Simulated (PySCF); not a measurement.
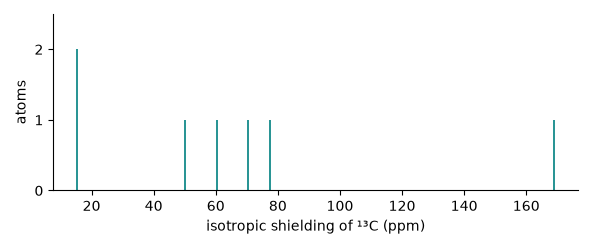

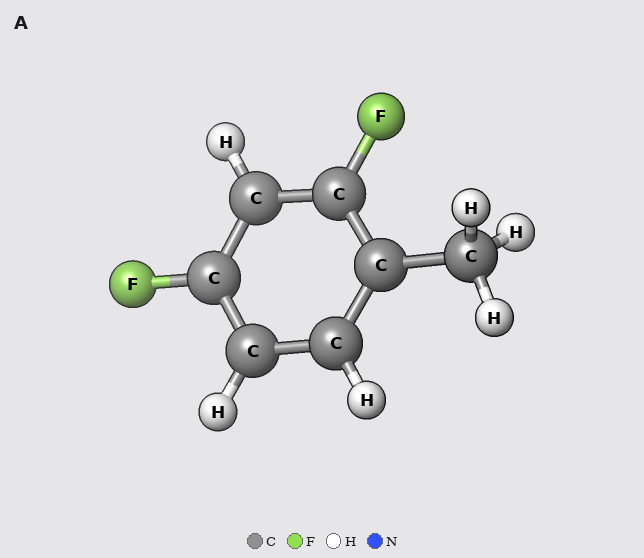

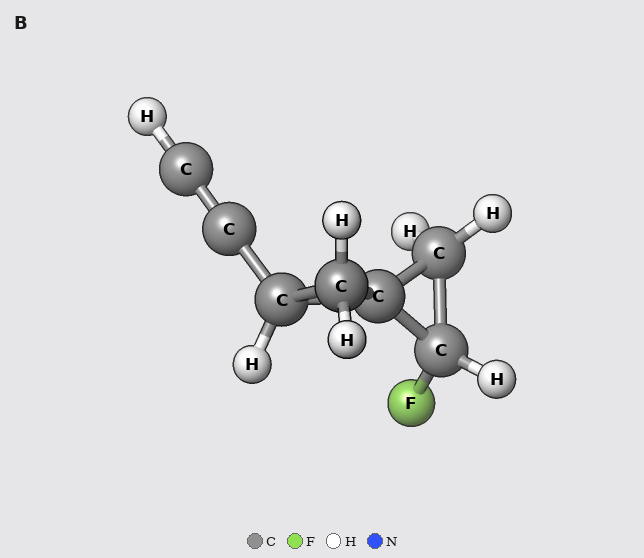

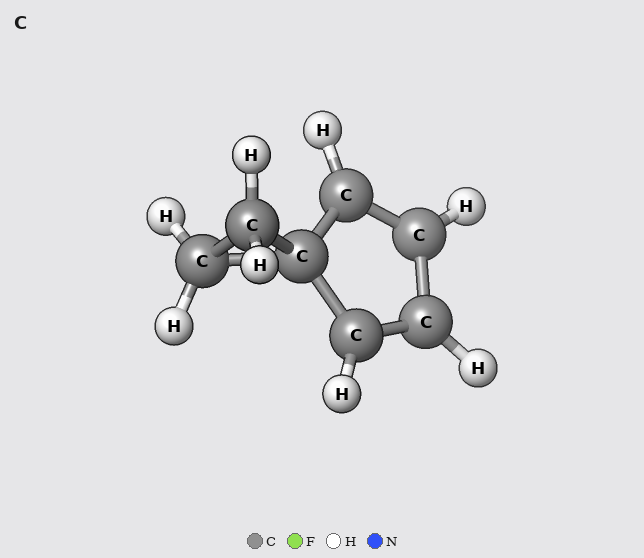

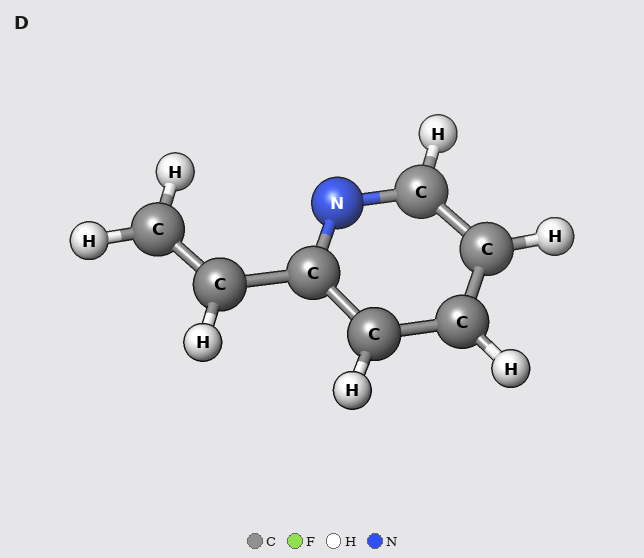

The sticks are computed shieldings of one of the molecules, for one fixed geometry (GFN2-xTB) with near-equal lines merged to their mean. Low shielding means a high chemical shift. Method: GIAO PBE0/pcSseg-1 NMR shielding, non-relativistic, gas phase (PySCF 2.14.0).

**Which molecule gives this pattern?**

A, `Cc1ccc(F)cc1F`. Its 7 C atoms give lines at 15.3 (2 atoms), 50.0, 60.2, 70.5, 77.5, 168.9 ppm.

Timing: 4 timed runs behind this (PBE0/pcSseg-1 NMR shielding; inputs of 15 atoms) took 20 to 25 s of wall time each, on one thread (processor not recorded).
